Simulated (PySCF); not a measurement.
## Atomic calculation, with input and output: Zr²⁺

Zr²⁺, configuration 1s2 2s2 2p6 3s2 3p6 3d10 4s2 4p6 4d1 5p1, multiplicity 3. Computed at this level: unrestricted r2SCAN, aug-cc-pwCVDZ-PP with ECP28, scalar-relativistic core potential (PySCF).

The input:
```python
from pyscf import gto, scf, dft, mp, cc
mol = gto.M(atom="Zr 0 0 0", charge=2, spin=2, symmetry="D2h",
            basis="aug-cc-pwCVDZ-PP",
            ecp="aug-cc-pwCVDZ-PP")
mf = dft.UKS(mol, xc="R2SCAN")
mf.irrep_nelec = {'Ag': (1, 1), 'B1g': (1, 0), 'B1u': (2, 1), 'B2u': (1, 1), 'B3u': (1, 1)}
mf.kernel()
```

The script is an equivalent of what the driver set up; the driver started from orbitals of its own, so the log can be shorter than this script's would be, and it computed the properties (radii, ⟨L²⟩, response) afterwards. It held the occupations shell by shell, which the script's counts by irreducible representation don't always enforce.

Hardware: 1 CPU thread, shared host.

The program's output (extracts):
```
damping factor = 0
level_shift factor = 0
DIIS = <class 'pyscf.scf.diis.CDIIS'>
diis_start_cycle = 1
diis_space = 10
diis_damp = 0
SCF conv_tol = 1e-09
SCF conv_tol_grad = None
number electrons alpha = 6  beta = 4
XC functionals = R2SCAN
    J. W. Furness, A. D. Kaplan, J. Ning, J. P. Perdew, and J. Sun.,  J. Phys. Chem. Lett. 11, 8208-8215 (2020)
    J. W. Furness, A. D. Kaplan, J. Ning, J. P. Perdew, and J. Sun.,  J. Phys. Chem. Lett. 11, 9248-9248 (2020)
    J. W. Furness, A. D. Kaplan, J. Ning, J. P. Perdew, and J. Sun.,  J. Phys. Chem. Lett. 11, 8208-8215 (2020)
    J. W. Furness, A. D. Kaplan, J. Ning, J. P. Perdew, and J. Sun.,  J. Phys. Chem. Lett. 11, 9248-9248 (2020)
cycle= 1 E= -45.8011929923002  delta_E= -0.0036  |g|= 0.0144  |ddm|= 0.787
cycle= 2 E= -45.8012889639057  delta_E= -9.6e-05  |g|= 0.00377  |ddm|= 0.195
cycle= 3 E= -45.8012950437945  delta_E= -6.08e-06  |g|= 0.000471  |ddm|= 0.0502
cycle= 4 E= -45.8012952927389  delta_E= -2.49e-07  |g|= 7.2e-05  |ddm|= 0.0121
cycle= 5 E= -45.8012952970667  delta_E= -4.33e-09  |g|= 5.15e-06  |ddm|= 0.00164
cycle= 6 E= -45.8012952970929  delta_E= -2.62e-11  |g|= 1.99e-07  |ddm|= 0.000108
converged SCF energy = -45.8012952970929  <S^2> = 2.001053  2S+1 = 3.0007019
```

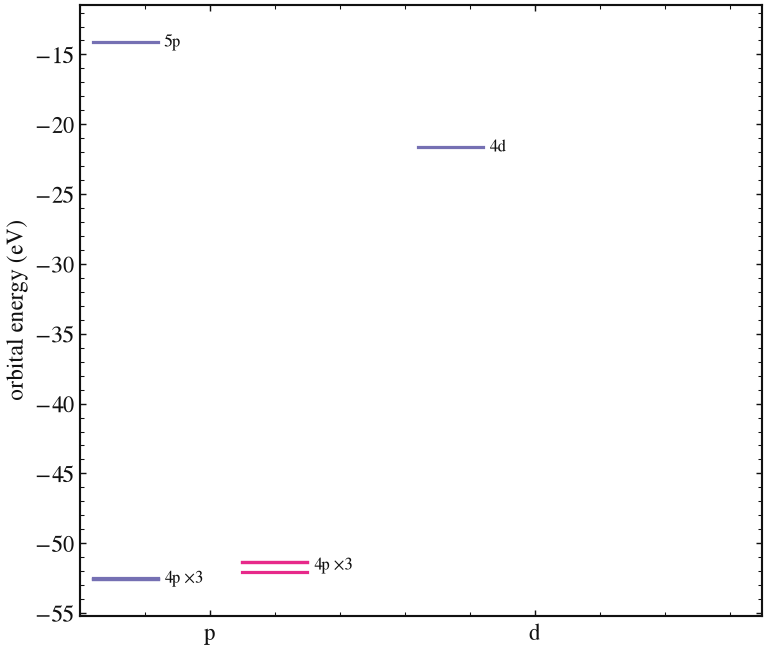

Fig. 1: Orbital energies of the mean field, from the top down to −52.5 eV, by angular momentum, α spin at the left of each column and β at the right; ×n counts the orbitals under one label. Empty levels that the record names by l alone aren't drawn. The highest filled orbital is 5p α at −14.1 eV, the lowest empty one d α at −20.7 eV.

Key numbers:

```tsv
quantity	value
outcome	converged
total energy (valence electrons, under a core potential)	−45.801295 hartree
⟨S²⟩	2.001
⟨L²⟩	8.03
SCF iterations	6
CPU time	2.7 s (integrals apart)
```

Notes:

The driver held the occupations shell by shell, and empty d and s levels lie below the filled 5p. This is not the ground configuration of the species. ⟨L²⟩ departs from that of the intended term, so the determinant mixes terms.
